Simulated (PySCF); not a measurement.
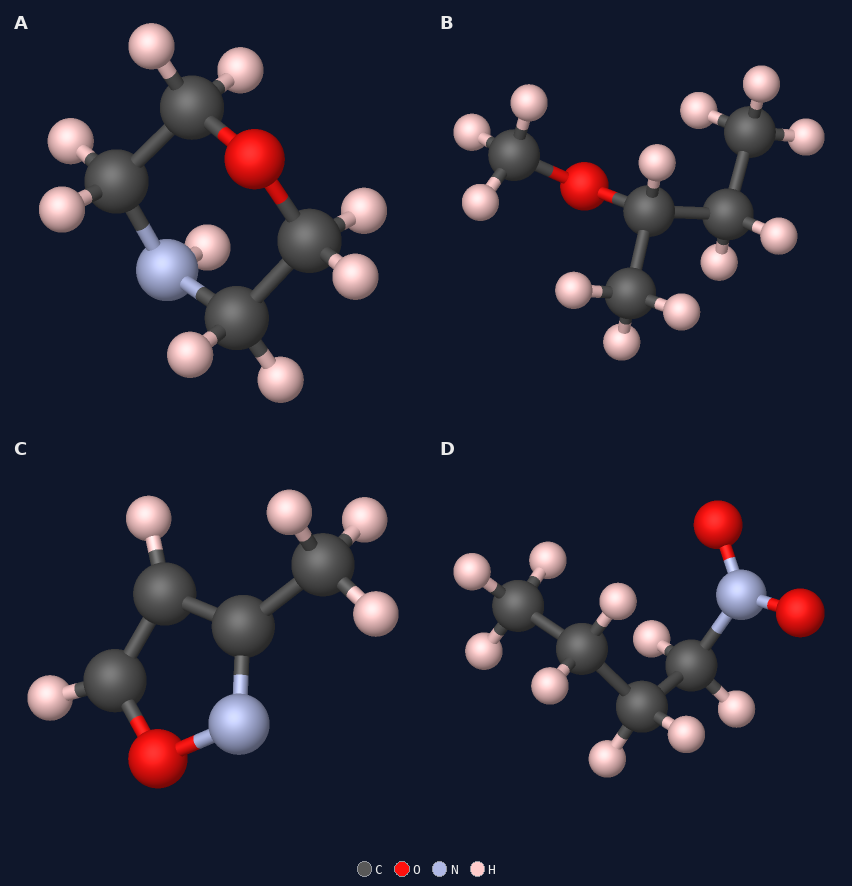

The picture comes from a calculation with PySCF.

```xyz
16
charge 0, multiplicity 1
C    -1.6948    0.4380    0.6129
C    -0.8311   -0.7914    0.3736
C     0.1009   -0.6884   -0.8309
C     1.0552    0.4953   -0.7992
N     1.9074    0.4244    0.4257
O     1.6706    1.2077    1.3171
O     2.7515   -0.4406    0.4522
H    -2.2525    0.7227   -0.2946
H    -1.0887    1.3011    0.9274
H    -2.4310    0.2534    1.4090
H    -0.2346   -1.0039    1.2779
H    -1.4702   -1.6777    0.2289
H     0.6986   -1.6087   -0.9244
H    -0.4876   -0.5978   -1.7596
H     0.5385    1.4609   -0.7582
H     1.7462    0.4700   -1.6518
```

Which picture belongs to the input above?

D. The file holds C4H9NO2, `CCCC[N+](=O)[O-]`.

Timing: 4 timed runs behind this (inputs of 11 to 18 atoms) needed 31 s to 2.6 min of wall time each, on one thread of Arm Neoverse V1. The hosts were shared, so the times are rough.
